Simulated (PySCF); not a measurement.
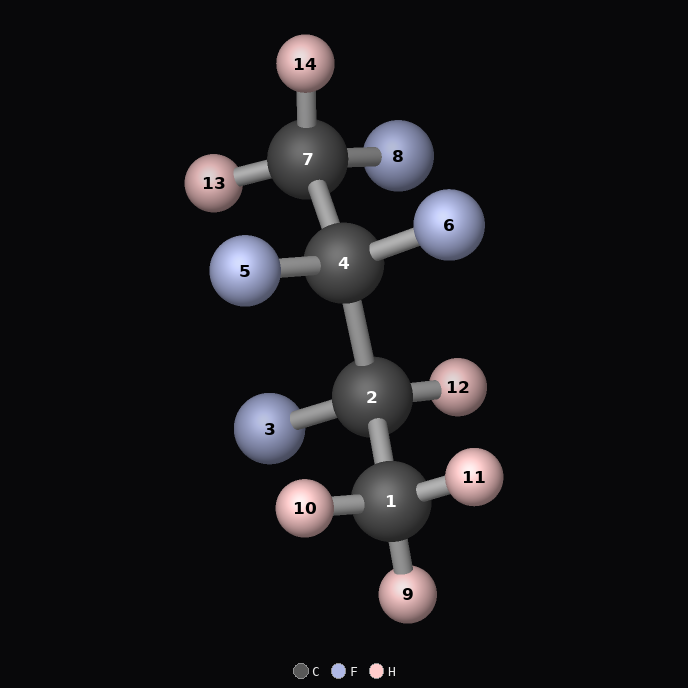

The geometry was computed by an optimisation with GFN2-xTB. No frequency run is at hand to confirm it as a minimum.

Describe the coordination of atom 4.

C4 has 4 neighbours (C2 at 1.54, F5 at 1.36, F6 at 1.36, C7 at 1.53 Å); the arrangement is tetrahedral.

What is the geometry at C7?

C7 has 4 neighbours (C4 at 1.53, F8 at 1.36, H13 at 1.09, H14 at 1.09 Å); the arrangement is tetrahedral.

Describe the coordination of atom 1.

C1 has 4 neighbours (C2 at 1.52, H9 at 1.09, H10 at 1.09, H11 at 1.09 Å); the arrangement is tetrahedral.

What is the geometry at C2?

C2 has 4 neighbours (C1 at 1.52, F3 at 1.38, C4 at 1.54, H12 at 1.10 Å); the arrangement is tetrahedral.

What is the dihedral angle F5–C4–C7–F8?

175° in size, that is anti.

Timing: the B3LYP/pcJ-1 indirect spin-spin coupling run behind this (14 atoms in its input) took 2.4 min of wall time on one thread of Arm Neoverse N1, with a peak memory of 1.2 GiB. The host was shared, so the time is rough.
